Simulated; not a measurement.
## A substitution series on C: OH to Cl

On one C centre that keeps F, n of the OH ligands are replaced by Cl. The HOMO–LUMO gap y in eV at wB97M-V/def2-TZVPP. Shapes: PBE0-D4/def2-TZVP. Flexible molecules stand in one conformer, not always the lowest. Programs: an electronic-structure code.

| molecule | n | y (eV) |
| --- | --- | --- |
| CH3FO3 | 0 | 13.56 |
| CH2ClFO2 | 1 | ? |
| CHCl2FO | 2 | 12.88 |
| CCl3F | 3 | 12.51 |

Problem. Fit y = c + s·n to the known rows and predict CH2ClFO2.

Solution. 
1. Means of the 3 rows: n = 1.66667, y = 12.983.
2. Σ(Δn)² = 4.6667, Σ(Δn·Δy) = -1.6267, so the slope is -1.6267/4.6667 = -0.34858.
3. Intercept: 12.983 − (-0.34858) × 1.66667 = 13.564. The largest residual of the fit is 0.013.
4. CH2ClFO2: 13.564 + (-0.34858) × 1 = 13.22 eV.

The run gave 13.45 eV, so the prediction is off by -0.23 eV, more than the largest residual. The steps per swap are uneven (-0.11, -0.57, -0.37), so a line is a poor model. Other levels give for CH2ClFO2: PBE-D4/def2-TZVPP 6.68; r2SCAN-D4/def2-TZVPP 7.39; PBE0-D4/def2-TZVPP 9.44 eV. Orbital gaps aren't excitation energies, and the LUMO depends on the basis.

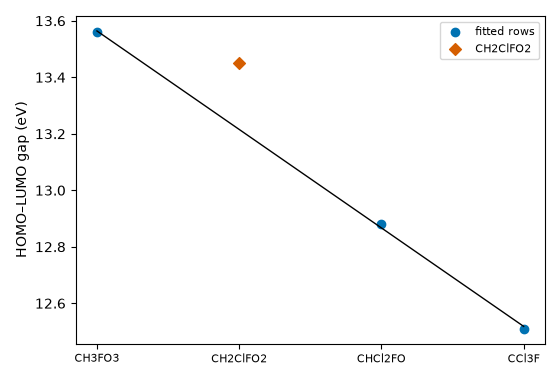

The fitted line, with the withheld member.

Time and hardware: 16 timed runs behind this (inputs of 5 to 8 atoms) took 1.6 to 13 s of wall time each (median 3.4 s), on 2 to 4 threads of various Arm Neoverse and Intel Xeon processors. The hosts were shared, and the program was a development build.
